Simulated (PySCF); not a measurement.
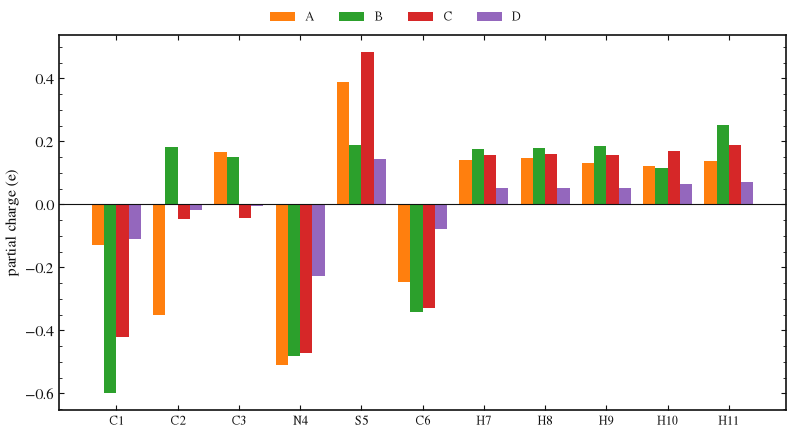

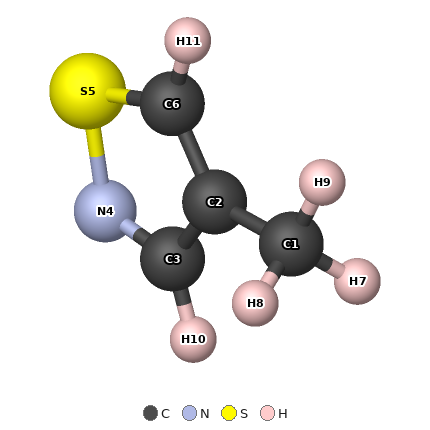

Atomic charges of C₄H₅NS, SMILES Cc1cnsc1 by 4 schemes, PBE0/pcSseg-1 (IEF-PCM chloroform) with PySCF 2.14.0, at a PBE0-D3(BJ)/def2-SVP geometry (no frequency check).

> The schemes are ESP fit, Hirshfeld, IAO and Mulliken. Which series is which?

A: Mulliken (H11 0.14 e); B: ESP fit (H11 0.25 e); C: IAO (H11 0.19 e); D: Hirshfeld (H11 0.07 e).

Cost: the PBE0/pcSseg-1 NMR shielding run behind this (11 atoms in its input) took 32 s on one thread of Intel Xeon at 2.5 GHz, with a peak memory of 0.72 GiB. The host was shared with other jobs.
